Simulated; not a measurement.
## Molecular dynamics of C3H7N (part 1 of 4)

C3H7N, computed with RKS PBE/def2-SVP.

It belongs to a series of runs on one base structure; here: dynamics from the highest image of the converged band. Figures and captions count atoms from 1; the log counts them from 0 in places.

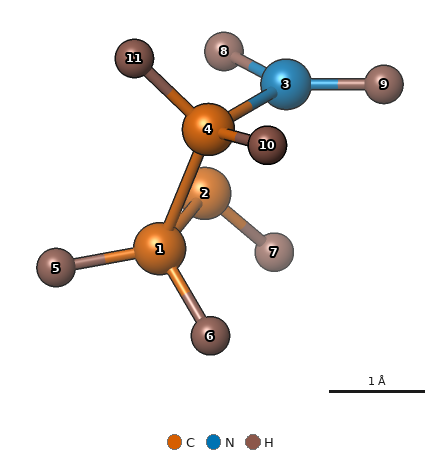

*The structure as given in the input (ball-and-stick view, seen at a tilt; atoms are numbered from 1 in the order of the input).*

### Summary

```tsv
quantity	value
outcome	finished
mean temperature over the second half	1324 K
trajectory	200 steps, 100 fs
ensemble	nve
temperature in the input	100.0 K
time step	0.5 fs
potential energy (last step)	−4702.2241 eV
mean-field energy (last step)	−4702.2241 eV
largest force (length of the vector) (last step)	6.386 eV/Å
hardware	2 threads of Intel Xeon @ 2.50GHz (Skylake/Cascade Lake), 16 GiB of memory available, shared host
wall time	4.6 min (CPU time 9 min)
peak memory	0.18 GiB
```

### Notes

So short a trajectory is not equilibrated.

### Input
```yaml
crystal:
  periodic: [false, false, false]
  atoms:
    - { symbol: C, position_ang: [-0.702428, 0.634691, -0.461656] }
    - { symbol: C, position_ang: [-0.976881, -0.362956, 0.676837] }
    - { symbol: "N", position_ang: [0.684901, -0.727019, 0.618551] }
    - { symbol: C, position_ang: [0.68959, 0.011582, -0.677867] }
    - { symbol: H, position_ang: [-1.39241, 0.587864, -1.331729] }
    - { symbol: H, position_ang: [-0.619473, 1.708754, -0.160934] }
    - { symbol: H, position_ang: [-1.203035, 0.087554, 1.666425] }
    - { symbol: H, position_ang: [-0.049057, -1.552187, 0.589599] }
    - { symbol: H, position_ang: [1.330061, -0.458271, 1.375807] }
    - { symbol: H, position_ang: [1.544276, 0.711565, -0.747158] }
    - { symbol: H, position_ang: [0.759853, -0.698676, -1.527373] }
basis:
  gaussian: { orbitals: def2-SVP }
hamiltonian:
  xc: pbe
md:
  timestep: 0.5
  n_steps: 200
  ensemble: nve
  temperature: 100.0
  initial_velocities: maxwell_boltzmann
  seed: 10474
```

Command:
```bash
dft run input.yaml --threads 2 --pin off --max-ram 3072MiB --backend cpu --events-out ev --progress --plain --runs-dir out
```

### Log
```
Engine: dft, x86_64-unknown-linux-gnu
Functional definition: PBE
  parameter kappa = 0.804
  parameter beta = 0.06672455060314922
  exchange = pbe_x(kappa = kappa, mu = beta*pi^2/3)
  correlation = pbe_c(beta = beta)
1052 factors; their error is unknown
mean field evaluation 1: about -4692.0936 eV, gradient 5.8e1 eV
mean field evaluation 2: about -4671.3242 eV, gradient 1.0e2 eV
mean field evaluation 4: about -4700.7020 eV, gradient 1.2e1 eV
mean field evaluation 8: about -4701.0218 eV, gradient 1.5e-1 eV
mean field evaluation 16: about -4700.9540 eV, gradient 5.0e-4 eV
mean field -4700.95402359 eV, -172.7568739458 hartree, gradient 2.2e-5 eV, S^2 0.000000; 0 other end points of the search recorded, 0 dependent functions left out
the calculation of the forces begins
reference -4700.95405333 eV, -172.7568750389 hartree; 16, 16 occupied and 75, 75 virtual orbitals, 1052 factors
md step     0: t =     0.00 fs  T =   100.0 K  F+E_penalty+E_count = -4700.95402359 eV  E_kin = 0.116334 eV  conserved = -4700.83768959 eV  (28 SCF iters)
these checks for a lower state are left out or cut short: starts, cluster_reference, orbital_swaps, neighbouring_geometries, increment
1052 factors; their error is unknown
mean field -4700.94895718 eV, -172.7566877588 hartree, gradient 1.4e-5 eV, S^2 0.000000; 0 other end points of the search recorded, 0 dependent functions left out
the calculation of the forces begins
reference -4700.94898693 eV, -172.7566888520 hartree; 16, 16 occupied and 75, 75 virtual orbitals, 1052 factors
md step     1: t =     0.50 fs  T =    95.7 K  F+E_penalty+E_count = -4700.94895718 eV  E_kin = 0.111334 eV  conserved = -4700.83762352 eV  (31 SCF iters)
[... from here on the SCF iterations and repeated set-up lines of each step are left out, up to the last step ...]
md step     2: t =     1.00 fs  T =    84.0 K  F+E_penalty+E_count = -4700.93506341 eV  E_kin = 0.097703 eV  conserved = -4700.83736027 eV  (31 SCF iters)
md step     3: t =     1.50 fs  T =    68.4 K  F+E_penalty+E_count = -4700.91657681 eV  E_kin = 0.079594 eV  conserved = -4700.83698287 eV  (31 SCF iters)
md step     4: t =     2.00 fs  T =    54.0 K  F+E_penalty+E_count = -4700.89942545 eV  E_kin = 0.062783 eV  conserved = -4700.83664261 eV  (31 SCF iters)
md step     5: t =     2.50 fs  T =    45.1 K  F+E_penalty+E_count = -4700.88890116 eV  E_kin = 0.052413 eV  conserved = -4700.83648776 eV  (31 SCF iters)
md step     6: t =     3.00 fs  T =    43.7 K  F+E_penalty+E_count = -4700.88741221 eV  E_kin = 0.050833 eV  conserved = -4700.83657916 eV  (31 SCF iters)
md step     7: t =     3.50 fs  T =    48.7 K  F+E_penalty+E_count = -4700.89356173 eV  E_kin = 0.056706 eV  conserved = -4700.83685619 eV  (31 SCF iters)
md step     8: t =     4.00 fs  T =    56.6 K  F+E_penalty+E_count = -4700.90305254 eV  E_kin = 0.065874 eV  conserved = -4700.83717892 eV  (31 SCF iters)
md step     9: t =     4.50 fs  T =    63.1 K  F+E_penalty+E_count = -4700.91080748 eV  E_kin = 0.073399 eV  conserved = -4700.83740864 eV  (31 SCF iters)
md step    10: t =     5.00 fs  T =    65.0 K  F+E_penalty+E_count = -4700.91311096 eV  E_kin = 0.075641 eV  conserved = -4700.83746955 eV  (31 SCF iters)
md step    11: t =     5.50 fs  T =    61.4 K  F+E_penalty+E_count = -4700.90883554 eV  E_kin = 0.071474 eV  conserved = -4700.83736117 eV  (32 SCF iters)
md step    12: t =     6.00 fs  T =    53.6 K  F+E_penalty+E_count = -4700.89951208 eV  E_kin = 0.062375 eV  conserved = -4700.83713658 eV  (31 SCF iters)
md step    13: t =     6.50 fs  T =    44.4 K  F+E_penalty+E_count = -4700.88854529 eV  E_kin = 0.051675 eV  conserved = -4700.83686998 eV  (31 SCF iters)
md step    14: t =     7.00 fs  T =    37.3 K  F+E_penalty+E_count = -4700.88006242 eV  E_kin = 0.043431 eV  conserved = -4700.83663143 eV  (31 SCF iters)
md step    15: t =     7.50 fs  T =    35.5 K  F+E_penalty+E_count = -4700.87779722 eV  E_kin = 0.041325 eV  conserved = -4700.83647261 eV  (31 SCF iters)
md step    16: t =     8.00 fs  T =    41.1 K  F+E_penalty+E_count = -4700.88424891 eV  E_kin = 0.047828 eV  conserved = -4700.83642134 eV  (31 SCF iters)
md step    17: t =     8.50 fs  T =    54.8 K  F+E_penalty+E_count = -4700.90022697 eV  E_kin = 0.063748 eV  conserved = -4700.83647903 eV  (30 SCF iters)
md step    18: t =     9.00 fs  T =    75.8 K  F+E_penalty+E_count = -4700.92483223 eV  E_kin = 0.088214 eV  conserved = -4700.83661860 eV  (48 SCF iters)
md step    19: t =     9.50 fs  T =   102.4 K  F+E_penalty+E_count = -4700.95589984 eV  E_kin = 0.119114 eV  conserved = -4700.83678551 eV  (30 SCF iters)
md step    20: t =    10.00 fs  T =   132.4 K  F+E_penalty+E_count = -4700.99087947 eV  E_kin = 0.153974 eV  conserved = -4700.83690530 eV  (30 SCF iters)
md step    21: t =    10.50 fs  T =   164.3 K  F+E_penalty+E_count = -4701.02801577 eV  E_kin = 0.191113 eV  conserved = -4700.83690247 eV  (31 SCF iters)
md step    22: t =    11.00 fs  T =   198.4 K  F+E_penalty+E_count = -4701.06751439 eV  E_kin = 0.230783 eV  conserved = -4700.83673132 eV  (30 SCF iters)
md step    23: t =    11.50 fs  T =   237.1 K  F+E_penalty+E_count = -4701.11223249 eV  E_kin = 0.275829 eV  conserved = -4700.83640302 eV  (30 SCF iters)
md step    24: t =    12.00 fs  T =   285.0 K  F+E_penalty+E_count = -4701.16750257 eV  E_kin = 0.331513 eV  conserved = -4700.83598949 eV  (30 SCF iters)
md step    25: t =    12.50 fs  T =   347.7 K  F+E_penalty+E_count = -4701.24005857 eV  E_kin = 0.404462 eV  conserved = -4700.83559650 eV  (30 SCF iters)
md step    26: t =    13.00 fs  T =   430.8 K  F+E_penalty+E_count = -4701.33648061 eV  E_kin = 0.501153 eV  conserved = -4700.83532762 eV  (30 SCF iters)
md step    27: t =    13.50 fs  T =   538.5 K  F+E_penalty+E_count = -4701.46170308 eV  E_kin = 0.626436 eV  conserved = -4700.83526685 eV  (29 SCF iters)
md step    28: t =    14.00 fs  T =   672.5 K  F+E_penalty+E_count = -4701.61786577 eV  E_kin = 0.782394 eV  conserved = -4700.83547167 eV  (29 SCF iters)
md step    29: t =    14.50 fs  T =   831.8 K  F+E_penalty+E_count = -4701.80361663 eV  E_kin = 0.967684 eV  conserved = -4700.83593256 eV  (29 SCF iters)
md step    30: t =    15.00 fs  T =  1012.5 K  F+E_penalty+E_count = -4702.01437917 eV  E_kin = 1.177894 eV  conserved = -4700.83648530 eV  (29 SCF iters)
md step    31: t =    15.50 fs  T =  1210.1 K  F+E_penalty+E_count = -4702.24454988 eV  E_kin = 1.407730 eV  conserved = -4700.83682026 eV  (29 SCF iters)
md step    32: t =    16.00 fs  T =  1422.1 K  F+E_penalty+E_count = -4702.49117703 eV  E_kin = 1.654356 eV  conserved = -4700.83682120 eV  (30 SCF iters)
md step    33: t =    16.50 fs  T =  1648.4 K  F+E_penalty+E_count = -4702.75467024 eV  E_kin = 1.917615 eV  conserved = -4700.83705500 eV  (29 SCF iters)
md step    34: t =    17.00 fs  T =  1884.8 K  F+E_penalty+E_count = -4703.03112848 eV  E_kin = 2.192615 eV  conserved = -4700.83851322 eV  (29 SCF iters)
md step    35: t =    17.50 fs  T =  2113.9 K  F+E_penalty+E_count = -4703.30059041 eV  E_kin = 2.459231 eV  conserved = -4700.84135908 eV  (29 SCF iters)
md step    36: t =    18.00 fs  T =  2305.4 K  F+E_penalty+E_count = -4703.52635474 eV  E_kin = 2.682017 eV  conserved = -4700.84433803 eV  (29 SCF iters)
md step    37: t =    18.50 fs  T =  2428.6 K  F+E_penalty+E_count = -4703.67122225 eV  E_kin = 2.825249 eV  conserved = -4700.84597364 eV  (29 SCF iters)
md step    38: t =    19.00 fs  T =  2467.0 K  F+E_penalty+E_count = -4703.71583611 eV  E_kin = 2.869989 eV  conserved = -4700.84584738 eV  (30 SCF iters)
md step    39: t =    19.50 fs  T =  2423.4 K  F+E_penalty+E_count = -4703.66373271 eV  E_kin = 2.819233 eV  conserved = -4700.84449969 eV  (30 SCF iters)
md step    40: t =    20.00 fs  T =  2313.6 K  F+E_penalty+E_count = -4703.53414435 eV  E_kin = 2.691448 eV  conserved = -4700.84269672 eV  (30 SCF iters)
md step    41: t =    20.50 fs  T =  2158.4 K  F+E_penalty+E_count = -4703.35187009 eV  E_kin = 2.510907 eV  conserved = -4700.84096266 eV  (30 SCF iters)
md step    42: t =    21.00 fs  T =  1977.7 K  F+E_penalty+E_count = -4703.14031710 eV  E_kin = 2.300783 eV  conserved = -4700.83953389 eV  (30 SCF iters)
md step    43: t =    21.50 fs  T =  1787.9 K  F+E_penalty+E_count = -4702.91842100 eV  E_kin = 2.079949 eV  conserved = -4700.83847178 eV  (30 SCF iters)
md step    44: t =    22.00 fs  T =  1600.7 K  F+E_penalty+E_count = -4702.69990833 eV  E_kin = 1.862145 eV  conserved = -4700.83776292 eV  (30 SCF iters)
md step    45: t =    22.50 fs  T =  1423.7 K  F+E_penalty+E_count = -4702.49359181 eV  E_kin = 1.656245 eV  conserved = -4700.83734730 eV  (30 SCF iters)
md step    46: t =    23.00 fs  T =  1261.2 K  F+E_penalty+E_count = -4702.30428554 eV  E_kin = 1.467161 eV  conserved = -4700.83712500 eV  (30 SCF iters)
md step    47: t =    23.50 fs  T =  1115.1 K  F+E_penalty+E_count = -4702.13425946 eV  E_kin = 1.297276 eV  conserved = -4700.83698386 eV  (30 SCF iters)
md step    48: t =    24.00 fs  T =   986.8 K  F+E_penalty+E_count = -4701.98485358 eV  E_kin = 1.148010 eV  conserved = -4700.83684382 eV  (31 SCF iters)
md step    49: t =    24.50 fs  T =   877.6 K  F+E_penalty+E_count = -4701.85760514 eV  E_kin = 1.020916 eV  conserved = -4700.83668920 eV  (31 SCF iters)
md step    50: t =    25.00 fs  T =   789.0 K  F+E_penalty+E_count = -4701.75444995 eV  E_kin = 0.917895 eV  conserved = -4700.83655475 eV  (32 SCF iters)
md step    51: t =    25.50 fs  T =   722.7 K  F+E_penalty+E_count = -4701.67718181 eV  E_kin = 0.840699 eV  conserved = -4700.83648275 eV  (52 SCF iters)
md step    52: t =    26.00 fs  T =   679.4 K  F+E_penalty+E_count = -4701.62680447 eV  E_kin = 0.790323 eV  conserved = -4700.83648139 eV  (32 SCF iters)
md step    53: t =    26.50 fs  T =   659.2 K  F+E_penalty+E_count = -4701.60337397 eV  E_kin = 0.766856 eV  conserved = -4700.83651747 eV  (32 SCF iters)
md step    54: t =    27.00 fs  T =   661.8 K  F+E_penalty+E_count = -4701.60646487 eV  E_kin = 0.769926 eV  conserved = -4700.83653872 eV  (32 SCF iters)
md step    55: t =    27.50 fs  T =   687.2 K  F+E_penalty+E_count = -4701.63593071 eV  E_kin = 0.799420 eV  conserved = -4700.83651052 eV  (31 SCF iters)
md step    56: t =    28.00 fs  T =   735.8 K  F+E_penalty+E_count = -4701.69243455 eV  E_kin = 0.855991 eV  conserved = -4700.83644354 eV  (31 SCF iters)
md step    57: t =    28.50 fs  T =   808.8 K  F+E_penalty+E_count = -4701.77734224 eV  E_kin = 0.940933 eV  conserved = -4700.83640917 eV  (31 SCF iters)
md step    58: t =    29.00 fs  T =   907.0 K  F+E_penalty+E_count = -4701.89174023 eV  E_kin = 1.055176 eV  conserved = -4700.83656381 eV  (30 SCF iters)
md step    59: t =    29.50 fs  T =  1029.0 K  F+E_penalty+E_count = -4702.03425879 eV  E_kin = 1.197055 eV  conserved = -4700.83720344 eV  (30 SCF iters)
md step    60: t =    30.00 fs  T =  1167.4 K  F+E_penalty+E_count = -4702.19698095 eV  E_kin = 1.358125 eV  conserved = -4700.83885592 eV  (30 SCF iters)
md step    61: t =    30.50 fs  T =  1303.3 K  F+E_penalty+E_count = -4702.35843606 eV  E_kin = 1.516159 eV  conserved = -4700.84227711 eV  (29 SCF iters)
md step    62: t =    31.00 fs  T =  1398.2 K  F+E_penalty+E_count = -4702.47450657 eV  E_kin = 1.626574 eV  conserved = -4700.84793243 eV  (30 SCF iters)
md step    63: t =    31.50 fs  T =  1394.5 K  F+E_penalty+E_count = -4702.47635326 eV  E_kin = 1.622253 eV  conserved = -4700.85410035 eV  (30 SCF iters)
md step    64: t =    32.00 fs  T =  1245.9 K  F+E_penalty+E_count = -4702.30326633 eV  E_kin = 1.449407 eV  conserved = -4700.85385956 eV  (30 SCF iters)
md step    65: t =    32.50 fs  T =  1001.4 K  F+E_penalty+E_count = -4702.00356623 eV  E_kin = 1.164980 eV  conserved = -4700.83858652 eV  (30 SCF iters)
md step    66: t =    33.00 fs  T =   867.8 K  F+E_penalty+E_count = -4701.82838914 eV  E_kin = 1.009592 eV  conserved = -4700.81879737 eV  (30 SCF iters)
md step    67: t =    33.50 fs  T =  1056.3 K  F+E_penalty+E_count = -4702.05306322 eV  E_kin = 1.228789 eV  conserved = -4700.82427463 eV  (30 SCF iters)
md step    68: t =    34.00 fs  T =  1504.5 K  F+E_penalty+E_count = -4702.59963276 eV  E_kin = 1.750248 eV  conserved = -4700.84938501 eV  (30 SCF iters)
md step    69: t =    34.50 fs  T =  1933.4 K  F+E_penalty+E_count = -4703.11201404 eV  E_kin = 2.249148 eV  conserved = -4700.86286602 eV  (29 SCF iters)
md step    70: t =    35.00 fs  T =  2151.5 K  F+E_penalty+E_count = -4703.36272350 eV  E_kin = 2.502877 eV  conserved = -4700.85984601 eV  (29 SCF iters)
md step    71: t =    35.50 fs  T =  2151.8 K  F+E_penalty+E_count = -4703.35461390 eV  E_kin = 2.503273 eV  conserved = -4700.85134052 eV  (29 SCF iters)
md step    72: t =    36.00 fs  T =  2013.3 K  F+E_penalty+E_count = -4703.18639408 eV  E_kin = 2.342161 eV  conserved = -4700.84423335 eV  (29 SCF iters)
md step    73: t =    36.50 fs  T =  1813.8 K  F+E_penalty+E_count = -4702.94998997 eV  E_kin = 2.110060 eV  conserved = -4700.83992974 eV  (29 SCF iters)
md step    74: t =    37.00 fs  T =  1603.2 K  F+E_penalty+E_count = -4702.70287430 eV  E_kin = 1.865088 eV  conserved = -4700.83778584 eV  (29 SCF iters)
md step    75: t =    37.50 fs  T =  1406.9 K  F+E_penalty+E_count = -4702.47353483 eV  E_kin = 1.636646 eV  conserved = -4700.83688845 eV  (31 SCF iters)
md step    76: t =    38.00 fs  T =  1235.0 K  F+E_penalty+E_count = -4702.27328218 eV  E_kin = 1.436743 eV  conserved = -4700.83653939 eV  (30 SCF iters)
md step    77: t =    38.50 fs  T =  1091.3 K  F+E_penalty+E_count = -4702.10589816 eV  E_kin = 1.269565 eV  conserved = -4700.83633307 eV  (30 SCF iters)
md step    78: t =    39.00 fs  T =   977.5 K  F+E_penalty+E_count = -4701.97330468 eV  E_kin = 1.137158 eV  conserved = -4700.83614652 eV  (31 SCF iters)
md step    79: t =    39.50 fs  T =   895.0 K  F+E_penalty+E_count = -4701.87723211 eV  E_kin = 1.041177 eV  conserved = -4700.83605474 eV  (32 SCF iters)
md step    80: t =    40.00 fs  T =   844.1 K  F+E_penalty+E_count = -4701.81809443 eV  E_kin = 0.981918 eV  conserved = -4700.83617630 eV  (31 SCF iters)
md step    81: t =    40.50 fs  T =   822.5 K  F+E_penalty+E_count = -4701.79332239 eV  E_kin = 0.956802 eV  conserved = -4700.83652052 eV  (31 SCF iters)
md step    82: t =    41.00 fs  T =   825.5 K  F+E_penalty+E_count = -4701.79726097 eV  E_kin = 0.960301 eV  conserved = -4700.83695994 eV  (32 SCF iters)
md step    83: t =    41.50 fs  T =   847.3 K  F+E_penalty+E_count = -4701.82302878 eV  E_kin = 0.985707 eV  conserved = -4700.83732185 eV  (32 SCF iters)
md step    84: t =    42.00 fs  T =   883.3 K  F+E_penalty+E_count = -4701.86504406 eV  E_kin = 1.027549 eV  conserved = -4700.83749458 eV  (32 SCF iters)
md step    85: t =    42.50 fs  T =   931.2 K  F+E_penalty+E_count = -4701.92070677 eV  E_kin = 1.083249 eV  conserved = -4700.83745763 eV  (32 SCF iters)
md step    86: t =    43.00 fs  T =   991.5 K  F+E_penalty+E_count = -4701.99075329 eV  E_kin = 1.153505 eV  conserved = -4700.83724821 eV  (51 SCF iters)
md step    87: t =    43.50 fs  T =  1067.4 K  F+E_penalty+E_count = -4702.07872564 eV  E_kin = 1.241803 eV  conserved = -4700.83692291 eV  (31 SCF iters)
md step    88: t =    44.00 fs  T =  1163.5 K  F+E_penalty+E_count = -4702.19011985 eV  E_kin = 1.353573 eV  conserved = -4700.83654716 eV  (30 SCF iters)
md step    89: t =    44.50 fs  T =  1285.2 K  F+E_penalty+E_count = -4702.33137400 eV  E_kin = 1.495149 eV  conserved = -4700.83622513 eV  (30 SCF iters)
md step    90: t =    45.00 fs  T =  1437.4 K  F+E_penalty+E_count = -4702.50830070 eV  E_kin = 1.672130 eV  conserved = -4700.83617074 eV  (30 SCF iters)
md step    91: t =    45.50 fs  T =  1621.3 K  F+E_penalty+E_count = -4702.72295502 eV  E_kin = 1.886114 eV  conserved = -4700.83684148 eV  (30 SCF iters)
md step    92: t =    46.00 fs  T =  1829.2 K  F+E_penalty+E_count = -4702.96710348 eV  E_kin = 2.127952 eV  conserved = -4700.83915103 eV  (30 SCF iters)
md step    93: t =    46.50 fs  T =  2032.8 K  F+E_penalty+E_count = -4703.20958071 eV  E_kin = 2.364871 eV  conserved = -4700.84470975 eV  (30 SCF iters)
md step    94: t =    47.00 fs  T =  2166.1 K  F+E_penalty+E_count = -4703.37548749 eV  E_kin = 2.519964 eV  conserved = -4700.85552376 eV  (30 SCF iters)
md step    95: t =    47.50 fs  T =  2110.2 K  F+E_penalty+E_count = -4703.32581591 eV  E_kin = 2.454905 eV  conserved = -4700.87091138 eV  (30 SCF iters)
md step    96: t =    48.00 fs  T =  1729.3 K  F+E_penalty+E_count = -4702.88981314 eV  E_kin = 2.011749 eV  conserved = -4700.87806375 eV  (30 SCF iters)
md step    97: t =    48.50 fs  T =  1053.2 K  F+E_penalty+E_count = -4702.07470831 eV  E_kin = 1.225274 eV  conserved = -4700.84943473 eV  (30 SCF iters)
md step    98: t =    49.00 fs  T =   513.3 K  F+E_penalty+E_count = -4701.39780218 eV  E_kin = 0.597113 eV  conserved = -4700.80068890 eV  (29 SCF iters)
md step    99: t =    49.50 fs  T =   625.3 K  F+E_penalty+E_count = -4701.54285564 eV  E_kin = 0.727450 eV  conserved = -4700.81540554 eV  (30 SCF iters)
md step   100: t =    50.00 fs  T =  1244.3 K  F+E_penalty+E_count = -4702.31313917 eV  E_kin = 1.447494 eV  conserved = -4700.86564477 eV  (29 SCF iters)
md step   101: t =    50.50 fs  T =  1792.5 K  F+E_penalty+E_count = -4702.96350356 eV  E_kin = 2.085277 eV  conserved = -4700.87822632 eV  (29 SCF iters)
md step   102: t =    51.00 fs  T =  1997.8 K  F+E_penalty+E_count = -4703.18865500 eV  E_kin = 2.324108 eV  conserved = -4700.86454691 eV  (30 SCF iters)
md step   103: t =    51.50 fs  T =  1931.1 K  F+E_penalty+E_count = -4703.09632168 eV  E_kin = 2.246473 eV  conserved = -4700.84984879 eV  (29 SCF iters)
md step   104: t =    52.00 fs  T =  1737.3 K  F+E_penalty+E_count = -4702.86237766 eV  E_kin = 2.021076 eV  conserved = -4700.84130201 eV  (30 SCF iters)
```
